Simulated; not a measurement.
Molecular dynamics, with input and output: SiH2SCl4 (part 1 of 4)

SiH2SCl4, computed with RKS B3LYP/def2-SVP.

It belongs to a series of runs on one base structure; here: dynamics from the highest image of the converged band. Figures and captions count atoms from 1; the log counts them from 0 in places.

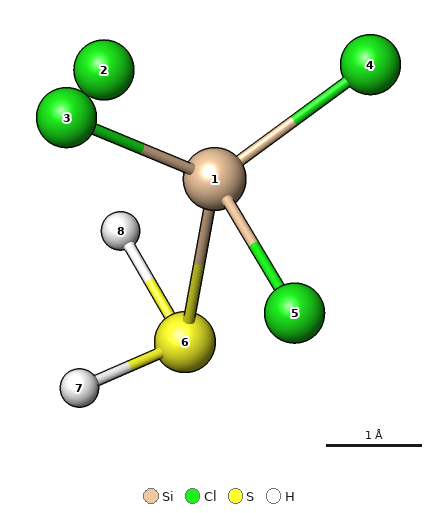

The input geometry (ball-and-stick view, seen at a tilt; atoms are numbered from 1 in the order of the input). Bond lengths as drawn: Cl–Si 2.06 to 2.12 Å, H–S 1.36 to 1.50 Å and S–Si 2.37 Å.

Key numbers:

| quantity | value |
| --- | --- |
| outcome | finished |
| mean temperature over the second half | 1563 K |
| trajectory | 200 steps, 100 fs |
| ensemble | nve |
| temperature in the input | 100.0 K |
| time step | 0.5 fs |
| potential energy (last step) | −68821.5195 eV |
| mean-field energy (last step) | −68821.5195 eV |
| largest force (length of the vector) (last step) | 1.881 eV/Å |
| hardware | 4 threads of Arm Neoverse V1, 24 GiB of memory available, shared host |
| wall time | 6.6 min (CPU time 25 min) |
| peak memory | 0.34 GiB |

So short a trajectory is not equilibrated.

Input:
```yaml
crystal:
  periodic: [false, false, false]
  atoms:
    - { symbol: Si, position_ang: [-0.39213, 0.089863, -0.193605] }
    - { symbol: Cl, position_ang: [-0.1715, 0.918518, 2.173972] }
    - { symbol: Cl, position_ang: [1.288369, -1.064488, 0.165724] }
    - { symbol: Cl, position_ang: [-0.209283, 2.03558, -0.848479] }
    - { symbol: Cl, position_ang: [-1.021313, -0.845518, -1.986313] }
    - { symbol: S, position_ang: [-2.47907, -0.432572, 0.803722] }
    - { symbol: H, position_ang: [-2.136632, -1.7229, 1.04201] }
    - { symbol: H, position_ang: [-1.714843, 0.148717, 1.959267] }
basis:
  gaussian: { orbitals: def2-SVP }
hamiltonian:
  xc: b3lyp
md:
  timestep: 0.5
  n_steps: 200
  ensemble: nve
  temperature: 100.0
  initial_velocities: maxwell_boltzmann
  seed: 9291
```

Launch command:
```bash
dft run input.yaml --threads 4 --pin off --max-ram 5120MiB --backend cpu --events-out ev --progress --plain --runs-dir out
```

What the program printed:
```
Engine: dft, aarch64-unknown-linux-gnu
Functional definition: B3LYP
  parameter a0 = 0.2
  parameter ax = 0.72
  parameter ac = 0.81
  exchange = (1 - a0 - ax)*slater_x + ax*b88_x + a0*exact_x
  correlation = (1 - ac)*vwn_rpa_c + ac*lyp_c
1148 factors; integrals over basis functions are off by at most 4.1e-4 eV
mean field evaluation 1: about -68818.8701 eV, gradient 2.4e1 eV
mean field evaluation 2: about -68816.9792 eV, gradient 3.6e1 eV
mean field evaluation 4: about -68820.4779 eV, gradient 6.1e-1 eV
mean field evaluation 8: about -68820.4814 eV, gradient 1.4e-2 eV
mean field -68820.48142990 eV, -2529.1060443510 hartree, gradient 2.1e-5 eV, S^2 0.000000; 0 other end points of the search recorded, 0 dependent functions left out
the calculation of the forces begins
reference -68820.48168567 eV, -2529.1060537503 hartree; 50, 50 occupied and 68, 68 virtual orbitals, 1148 factors
md step     0: t =     0.00 fs  T =   100.0 K  F+E_penalty+E_count = -68820.48142990 eV  E_kin = 0.077556 eV  conserved = -68820.40387390 eV  (24 SCF iters)
these checks for a lower state are left out or cut short: starts, cluster_reference, orbital_swaps, neighbouring_geometries, increment
1148 factors; integrals over basis functions are off by at most 4.1e-4 eV
mean field evaluation 16: about -68820.4786 eV, gradient 5.7e-4 eV
mean field -68820.48064002 eV, -2529.1060153236 hartree, gradient 1.8e-5 eV, S^2 0.000000; 0 other end points of the search recorded, 0 dependent functions left out
the calculation of the forces begins
reference -68820.48089583 eV, -2529.1060247242 hartree; 50, 50 occupied and 68, 68 virtual orbitals, 1148 factors
md step     1: t =     0.50 fs  T =    99.0 K  F+E_penalty+E_count = -68820.48064002 eV  E_kin = 0.076772 eV  conserved = -68820.40386848 eV  (27 SCF iters)
[... from here on the SCF iterations and repeated set-up lines of each step are left out, up to the last step ...]
md step     2: t =     1.00 fs  T =    95.9 K  F+E_penalty+E_count = -68820.47821486 eV  E_kin = 0.074362 eV  conserved = -68820.40385253 eV  (27 SCF iters)
md step     3: t =     1.50 fs  T =    91.0 K  F+E_penalty+E_count = -68820.47440251 eV  E_kin = 0.070574 eV  conserved = -68820.40382876 eV  (23 SCF iters)
md step     4: t =     2.00 fs  T =    84.8 K  F+E_penalty+E_count = -68820.46957743 eV  E_kin = 0.065778 eV  conserved = -68820.40379986 eV  (23 SCF iters)
md step     5: t =     2.50 fs  T =    77.9 K  F+E_penalty+E_count = -68820.46419218 eV  E_kin = 0.060422 eV  conserved = -68820.40377001 eV  (23 SCF iters)
md step     6: t =     3.00 fs  T =    70.9 K  F+E_penalty+E_count = -68820.45871830 eV  E_kin = 0.054976 eV  conserved = -68820.40374242 eV  (23 SCF iters)
md step     7: t =     3.50 fs  T =    64.3 K  F+E_penalty+E_count = -68820.45359175 eV  E_kin = 0.049872 eV  conserved = -68820.40372003 eV  (23 SCF iters)
md step     8: t =     4.00 fs  T =    58.6 K  F+E_penalty+E_count = -68820.44916647 eV  E_kin = 0.045462 eV  conserved = -68820.40370478 eV  (23 SCF iters)
md step     9: t =     4.50 fs  T =    54.1 K  F+E_penalty+E_count = -68820.44568451 eV  E_kin = 0.041987 eV  conserved = -68820.40369750 eV  (23 SCF iters)
md step    10: t =     5.00 fs  T =    51.0 K  F+E_penalty+E_count = -68820.44326525 eV  E_kin = 0.039568 eV  conserved = -68820.40369713 eV  (23 SCF iters)
md step    11: t =     5.50 fs  T =    49.3 K  F+E_penalty+E_count = -68820.44191721 eV  E_kin = 0.038215 eV  conserved = -68820.40370203 eV  (23 SCF iters)
md step    12: t =     6.00 fs  T =    48.8 K  F+E_penalty+E_count = -68820.44156533 eV  E_kin = 0.037856 eV  conserved = -68820.40370969 eV  (23 SCF iters)
md step    13: t =     6.50 fs  T =    49.5 K  F+E_penalty+E_count = -68820.44208931 eV  E_kin = 0.038372 eV  conserved = -68820.40371769 eV  (24 SCF iters)
md step    14: t =     7.00 fs  T =    51.1 K  F+E_penalty+E_count = -68820.44336167 eV  E_kin = 0.039638 eV  conserved = -68820.40372403 eV  (24 SCF iters)
md step    15: t =     7.50 fs  T =    53.6 K  F+E_penalty+E_count = -68820.44527673 eV  E_kin = 0.041549 eV  conserved = -68820.40372822 eV  (24 SCF iters)
md step    16: t =     8.00 fs  T =    56.8 K  F+E_penalty+E_count = -68820.44776041 eV  E_kin = 0.044030 eV  conserved = -68820.40373010 eV  (24 SCF iters)
md step    17: t =     8.50 fs  T =    60.6 K  F+E_penalty+E_count = -68820.45076405 eV  E_kin = 0.047033 eV  conserved = -68820.40373142 eV  (27 SCF iters)
md step    18: t =     9.00 fs  T =    65.1 K  F+E_penalty+E_count = -68820.45424072 eV  E_kin = 0.050506 eV  conserved = -68820.40373440 eV  (27 SCF iters)
md step    19: t =     9.50 fs  T =    70.1 K  F+E_penalty+E_count = -68820.45811812 eV  E_kin = 0.054378 eV  conserved = -68820.40374050 eV  (26 SCF iters)
md step    20: t =    10.00 fs  T =    75.5 K  F+E_penalty+E_count = -68820.46227867 eV  E_kin = 0.058530 eV  conserved = -68820.40374866 eV  (27 SCF iters)
md step    21: t =    10.50 fs  T =    81.0 K  F+E_penalty+E_count = -68820.46656192 eV  E_kin = 0.062804 eV  conserved = -68820.40375825 eV  (27 SCF iters)
md step    22: t =    11.00 fs  T =    86.4 K  F+E_penalty+E_count = -68820.47078263 eV  E_kin = 0.067015 eV  conserved = -68820.40376719 eV  (27 SCF iters)
md step    23: t =    11.50 fs  T =    91.5 K  F+E_penalty+E_count = -68820.47476752 eV  E_kin = 0.070995 eV  conserved = -68820.40377276 eV  (27 SCF iters)
md step    24: t =    12.00 fs  T =    96.2 K  F+E_penalty+E_count = -68820.47839808 eV  E_kin = 0.074625 eV  conserved = -68820.40377265 eV  (26 SCF iters)
md step    25: t =    12.50 fs  T =   100.4 K  F+E_penalty+E_count = -68820.48164656 eV  E_kin = 0.077881 eV  conserved = -68820.40376565 eV  (26 SCF iters)
md step    26: t =    13.00 fs  T =   104.2 K  F+E_penalty+E_count = -68820.48459529 eV  E_kin = 0.080843 eV  conserved = -68820.40375210 eV  (25 SCF iters)
md step    27: t =    13.50 fs  T =   107.9 K  F+E_penalty+E_count = -68820.48743379 eV  E_kin = 0.083700 eV  conserved = -68820.40373356 eV  (26 SCF iters)
md step    28: t =    14.00 fs  T =   111.8 K  F+E_penalty+E_count = -68820.49043511 eV  E_kin = 0.086722 eV  conserved = -68820.40371268 eV  (26 SCF iters)
md step    29: t =    14.50 fs  T =   116.3 K  F+E_penalty+E_count = -68820.49391503 eV  E_kin = 0.090223 eV  conserved = -68820.40369252 eV  (27 SCF iters)
md step    30: t =    15.00 fs  T =   121.9 K  F+E_penalty+E_count = -68820.49818232 eV  E_kin = 0.094505 eV  conserved = -68820.40367708 eV  (27 SCF iters)
md step    31: t =    15.50 fs  T =   128.7 K  F+E_penalty+E_count = -68820.50348353 eV  E_kin = 0.099814 eV  conserved = -68820.40366959 eV  (27 SCF iters)
md step    32: t =    16.00 fs  T =   137.0 K  F+E_penalty+E_count = -68820.50995237 eV  E_kin = 0.106279 eV  conserved = -68820.40367334 eV  (27 SCF iters)
md step    33: t =    16.50 fs  T =   146.8 K  F+E_penalty+E_count = -68820.51756322 eV  E_kin = 0.113872 eV  conserved = -68820.40369072 eV  (27 SCF iters)
md step    34: t =    17.00 fs  T =   157.8 K  F+E_penalty+E_count = -68820.52609529 eV  E_kin = 0.122371 eV  conserved = -68820.40372391 eV  (27 SCF iters)
md step    35: t =    17.50 fs  T =   169.3 K  F+E_penalty+E_count = -68820.53510771 eV  E_kin = 0.131334 eV  conserved = -68820.40377372 eV  (27 SCF iters)
md step    36: t =    18.00 fs  T =   180.6 K  F+E_penalty+E_count = -68820.54393478 eV  E_kin = 0.140095 eV  conserved = -68820.40383959 eV  (27 SCF iters)
md step    37: t =    18.50 fs  T =   190.6 K  F+E_penalty+E_count = -68820.55170876 eV  E_kin = 0.147792 eV  conserved = -68820.40391679 eV  (27 SCF iters)
md step    38: t =    19.00 fs  T =   197.8 K  F+E_penalty+E_count = -68820.55743413 eV  E_kin = 0.153437 eV  conserved = -68820.40399667 eV  (27 SCF iters)
md step    39: t =    19.50 fs  T =   201.2 K  F+E_penalty+E_count = -68820.56013061 eV  E_kin = 0.156067 eV  conserved = -68820.40406383 eV  (26 SCF iters)
md step    40: t =    20.00 fs  T =   199.8 K  F+E_penalty+E_count = -68820.55906791 eV  E_kin = 0.154971 eV  conserved = -68820.40409699 eV  (26 SCF iters)
md step    41: t =    20.50 fs  T =   193.4 K  F+E_penalty+E_count = -68820.55408088 eV  E_kin = 0.150008 eV  conserved = -68820.40407277 eV  (27 SCF iters)
md step    42: t =    21.00 fs  T =   183.0 K  F+E_penalty+E_count = -68820.54589662 eV  E_kin = 0.141921 eV  conserved = -68820.40397557 eV  (26 SCF iters)
md step    43: t =    21.50 fs  T =   170.9 K  F+E_penalty+E_count = -68820.53632524 eV  E_kin = 0.132513 eV  conserved = -68820.40381212 eV  (25 SCF iters)
md step    44: t =    22.00 fs  T =   160.5 K  F+E_penalty+E_count = -68820.52811575 eV  E_kin = 0.124496 eV  conserved = -68820.40361994 eV  (25 SCF iters)
md step    45: t =    22.50 fs  T =   155.9 K  F+E_penalty+E_count = -68820.52435248 eV  E_kin = 0.120889 eV  conserved = -68820.40346370 eV  (26 SCF iters)
md step    46: t =    23.00 fs  T =   160.0 K  F+E_penalty+E_count = -68820.52747892 eV  E_kin = 0.124070 eV  conserved = -68820.40340861 eV  (26 SCF iters)
md step    47: t =    23.50 fs  T =   173.9 K  F+E_penalty+E_count = -68820.53833148 eV  E_kin = 0.134844 eV  conserved = -68820.40348733 eV  (27 SCF iters)
md step    48: t =    24.00 fs  T =   196.0 K  F+E_penalty+E_count = -68820.55567567 eV  E_kin = 0.151997 eV  conserved = -68820.40367829 eV  (26 SCF iters)
md step    49: t =    24.50 fs  T =   222.6 K  F+E_penalty+E_count = -68820.57653747 eV  E_kin = 0.172621 eV  conserved = -68820.40391657 eV  (26 SCF iters)
md step    50: t =    25.00 fs  T =   248.9 K  F+E_penalty+E_count = -68820.59718093 eV  E_kin = 0.193054 eV  conserved = -68820.40412653 eV  (26 SCF iters)
md step    51: t =    25.50 fs  T =   270.8 K  F+E_penalty+E_count = -68820.61425658 eV  E_kin = 0.210002 eV  conserved = -68820.40425429 eV  (26 SCF iters)
md step    52: t =    26.00 fs  T =   285.4 K  F+E_penalty+E_count = -68820.62564044 eV  E_kin = 0.221358 eV  conserved = -68820.40428235 eV  (27 SCF iters)
md step    53: t =    26.50 fs  T =   292.1 K  F+E_penalty+E_count = -68820.63073992 eV  E_kin = 0.226517 eV  conserved = -68820.40422329 eV  (26 SCF iters)
md step    54: t =    27.00 fs  T =   291.7 K  F+E_penalty+E_count = -68820.63033329 eV  E_kin = 0.226227 eV  conserved = -68820.40410624 eV  (27 SCF iters)
md step    55: t =    27.50 fs  T =   286.5 K  F+E_penalty+E_count = -68820.62614614 eV  E_kin = 0.222184 eV  conserved = -68820.40396234 eV  (27 SCF iters)
md step    56: t =    28.00 fs  T =   279.2 K  F+E_penalty+E_count = -68820.62037270 eV  E_kin = 0.216555 eV  conserved = -68820.40381747 eV  (27 SCF iters)
md step    57: t =    28.50 fs  T =   272.8 K  F+E_penalty+E_count = -68820.61526494 eV  E_kin = 0.211575 eV  conserved = -68820.40368977 eV  (27 SCF iters)
md step    58: t =    29.00 fs  T =   269.8 K  F+E_penalty+E_count = -68820.61283502 eV  E_kin = 0.209245 eV  conserved = -68820.40359041 eV  (22 SCF iters)
md step    59: t =    29.50 fs  T =   272.2 K  F+E_penalty+E_count = -68820.61466321 eV  E_kin = 0.211138 eV  conserved = -68820.40352560 eV  (22 SCF iters)
md step    60: t =    30.00 fs  T =   281.5 K  F+E_penalty+E_count = -68820.62178197 eV  E_kin = 0.218282 eV  conserved = -68820.40349976 eV  (26 SCF iters)
md step    61: t =    30.50 fs  T =   298.0 K  F+E_penalty+E_count = -68820.63460091 eV  E_kin = 0.231084 eV  conserved = -68820.40351665 eV  (24 SCF iters)
md step    62: t =    31.00 fs  T =   321.4 K  F+E_penalty+E_count = -68820.65284965 eV  E_kin = 0.249270 eV  conserved = -68820.40358001 eV  (27 SCF iters)
md step    63: t =    31.50 fs  T =   350.5 K  F+E_penalty+E_count = -68820.67552947 eV  E_kin = 0.271837 eV  conserved = -68820.40369272 eV  (25 SCF iters)
md step    64: t =    32.00 fs  T =   383.0 K  F+E_penalty+E_count = -68820.70088840 eV  E_kin = 0.297034 eV  conserved = -68820.40385428 eV  (26 SCF iters)
md step    65: t =    32.50 fs  T =   415.7 K  F+E_penalty+E_count = -68820.72646510 eV  E_kin = 0.322411 eV  conserved = -68820.40405435 eV  (25 SCF iters)
md step    66: t =    33.00 fs  T =   444.9 K  F+E_penalty+E_count = -68820.74928805 eV  E_kin = 0.345022 eV  conserved = -68820.40426588 eV  (25 SCF iters)
md step    67: t =    33.50 fs  T =   466.6 K  F+E_penalty+E_count = -68820.76633277 eV  E_kin = 0.361893 eV  conserved = -68820.40443932 eV  (25 SCF iters)
md step    68: t =    34.00 fs  T =   478.1 K  F+E_penalty+E_count = -68820.77530492 eV  E_kin = 0.370799 eV  conserved = -68820.40450596 eV  (25 SCF iters)
md step    69: t =    34.50 fs  T =   478.7 K  F+E_penalty+E_count = -68820.77566754 eV  E_kin = 0.371266 eV  conserved = -68820.40440178 eV  (26 SCF iters)
md step    70: t =    35.00 fs  T =   471.2 K  F+E_penalty+E_count = -68820.76954571 eV  E_kin = 0.365437 eV  conserved = -68820.40410837 eV  (26 SCF iters)
md step    71: t =    35.50 fs  T =   461.8 K  F+E_penalty+E_count = -68820.76187719 eV  E_kin = 0.358178 eV  conserved = -68820.40369908 eV  (25 SCF iters)
md step    72: t =    36.00 fs  T =   458.9 K  F+E_penalty+E_count = -68820.75920493 eV  E_kin = 0.355869 eV  conserved = -68820.40333596 eV  (25 SCF iters)
md step    73: t =    36.50 fs  T =   469.3 K  F+E_penalty+E_count = -68820.76719418 eV  E_kin = 0.363998 eV  conserved = -68820.40319602 eV  (22 SCF iters)
md step    74: t =    37.00 fs  T =   495.9 K  F+E_penalty+E_count = -68820.78799761 eV  E_kin = 0.384639 eV  conserved = -68820.40335869 eV  (23 SCF iters)
md step    75: t =    37.50 fs  T =   535.5 K  F+E_penalty+E_count = -68820.81909548 eV  E_kin = 0.415348 eV  conserved = -68820.40374751 eV  (24 SCF iters)
md step    76: t =    38.00 fs  T =   580.5 K  F+E_penalty+E_count = -68820.85443139 eV  E_kin = 0.450249 eV  conserved = -68820.40418268 eV  (24 SCF iters)
md step    77: t =    38.50 fs  T =   622.3 K  F+E_penalty+E_count = -68820.88709804 eV  E_kin = 0.482604 eV  conserved = -68820.40449433 eV  (24 SCF iters)
md step    78: t =    39.00 fs  T =   654.2 K  F+E_penalty+E_count = -68820.91194048 eV  E_kin = 0.507339 eV  conserved = -68820.40460189 eV  (23 SCF iters)
md step    79: t =    39.50 fs  T =   673.5 K  F+E_penalty+E_count = -68820.92687848 eV  E_kin = 0.522359 eV  conserved = -68820.40451949 eV  (23 SCF iters)
md step    80: t =    40.00 fs  T =   681.4 K  F+E_penalty+E_count = -68820.93280390 eV  E_kin = 0.528490 eV  conserved = -68820.40431432 eV  (23 SCF iters)
md step    81: t =    40.50 fs  T =   681.5 K  F+E_penalty+E_count = -68820.93262543 eV  E_kin = 0.528564 eV  conserved = -68820.40406132 eV  (24 SCF iters)
md step    82: t =    41.00 fs  T =   678.6 K  F+E_penalty+E_count = -68820.93012630 eV  E_kin = 0.526307 eV  conserved = -68820.40381920 eV  (25 SCF iters)
md step    83: t =    41.50 fs  T =   677.5 K  F+E_penalty+E_count = -68820.92903239 eV  E_kin = 0.525409 eV  conserved = -68820.40362351 eV  (24 SCF iters)
md step    84: t =    42.00 fs  T =   682.0 K  F+E_penalty+E_count = -68820.93241136 eV  E_kin = 0.528919 eV  conserved = -68820.40349196 eV  (22 SCF iters)
md step    85: t =    42.50 fs  T =   694.9 K  F+E_penalty+E_count = -68820.94234995 eV  E_kin = 0.538918 eV  conserved = -68820.40343170 eV  (22 SCF iters)
md step    86: t =    43.00 fs  T =   717.4 K  F+E_penalty+E_count = -68820.95980856 eV  E_kin = 0.556363 eV  conserved = -68820.40344522 eV  (23 SCF iters)
md step    87: t =    43.50 fs  T =   749.2 K  F+E_penalty+E_count = -68820.98456629 eV  E_kin = 0.581033 eV  conserved = -68820.40353372 eV  (22 SCF iters)
md step    88: t =    44.00 fs  T =   788.5 K  F+E_penalty+E_count = -68821.01521127 eV  E_kin = 0.611515 eV  conserved = -68820.40369581 eV  (24 SCF iters)
md step    89: t =    44.50 fs  T =   832.0 K  F+E_penalty+E_count = -68821.04918812 eV  E_kin = 0.645265 eV  conserved = -68820.40392362 eV  (23 SCF iters)
md step    90: t =    45.00 fs  T =   875.2 K  F+E_penalty+E_count = -68821.08296859 eV  E_kin = 0.678774 eV  conserved = -68820.40419417 eV  (23 SCF iters)
md step    91: t =    45.50 fs  T =   912.9 K  F+E_penalty+E_count = -68821.11246651 eV  E_kin = 0.708006 eV  conserved = -68820.40446035 eV  (23 SCF iters)
md step    92: t =    46.00 fs  T =   940.2 K  F+E_penalty+E_count = -68821.13382293 eV  E_kin = 0.729178 eV  conserved = -68820.40464527 eV  (23 SCF iters)
md step    93: t =    46.50 fs  T =   954.1 K  F+E_penalty+E_count = -68821.14459871 eV  E_kin = 0.739941 eV  conserved = -68820.40465808 eV  (23 SCF iters)
md step    94: t =    47.00 fs  T =   955.0 K  F+E_penalty+E_count = -68821.14512615 eV  E_kin = 0.740692 eV  conserved = -68820.40443382 eV  (23 SCF iters)
md step    95: t =    47.50 fs  T =   948.2 K  F+E_penalty+E_count = -68821.13937856 eV  E_kin = 0.735382 eV  conserved = -68820.40399649 eV  (24 SCF iters)
md step    96: t =    48.00 fs  T =   942.5 K  F+E_penalty+E_count = -68821.13445391 eV  E_kin = 0.730956 eV  conserved = -68820.40349749 eV  (24 SCF iters)
md step    97: t =    48.50 fs  T =   947.7 K  F+E_penalty+E_count = -68821.13818399 eV  E_kin = 0.735014 eV  conserved = -68820.40317008 eV  (24 SCF iters)
md step    98: t =    49.00 fs  T =   970.2 K  F+E_penalty+E_count = -68821.15562656 eV  E_kin = 0.752435 eV  conserved = -68820.40319134 eV  (22 SCF iters)
md step    99: t =    49.50 fs  T =  1009.5 K  F+E_penalty+E_count = -68821.18645203 eV  E_kin = 0.782897 eV  conserved = -68820.40355516 eV  (23 SCF iters)
md step   100: t =    50.00 fs  T =  1058.5 K  F+E_penalty+E_count = -68821.22503886 eV  E_kin = 0.820964 eV  conserved = -68820.40407517 eV  (24 SCF iters)
md step   101: t =    50.50 fs  T =  1107.2 K  F+E_penalty+E_count = -68821.26323471 eV  E_kin = 0.858719 eV  conserved = -68820.40451546 eV  (24 SCF iters)
md step   102: t =    51.00 fs  T =  1146.5 K  F+E_penalty+E_count = -68821.29391574 eV  E_kin = 0.889189 eV  conserved = -68820.40472679 eV  (23 SCF iters)
```
